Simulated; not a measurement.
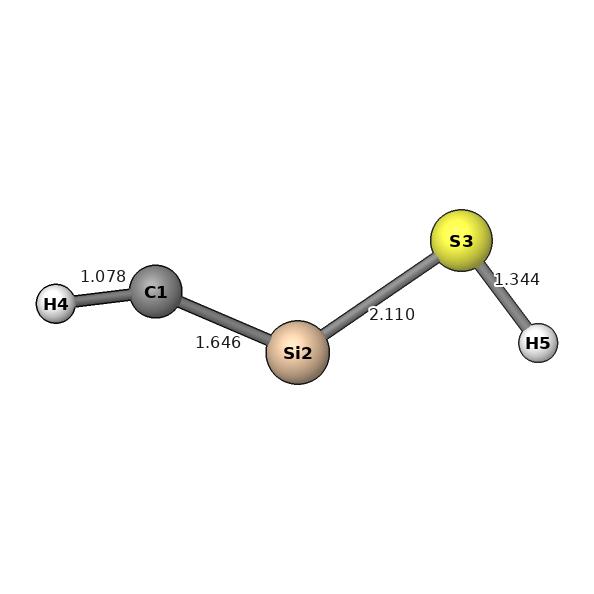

Bond lengths are marked in Å; every bond is drawn as one stick. The geometry was computed by an optimisation with PBE0-D4/def2-TZVP. No frequency run is at hand to confirm it as a minimum.

Q: Which of the marked bonds are single, double, triple or aromatic?

A: C1–Si2 triple; C1–H4 single; Si2–S3 single; S3–H5 single.

Q: Write the SMILES.

A: C#[Si]S

Timing: the PBE0-D4/def2-TZVP relaxation behind this (5 atoms in its input) needed 95 s (wall time) on 2 threads of Intel Xeon at 2.5 GHz. The host was shared with other jobs. The program was a development build.
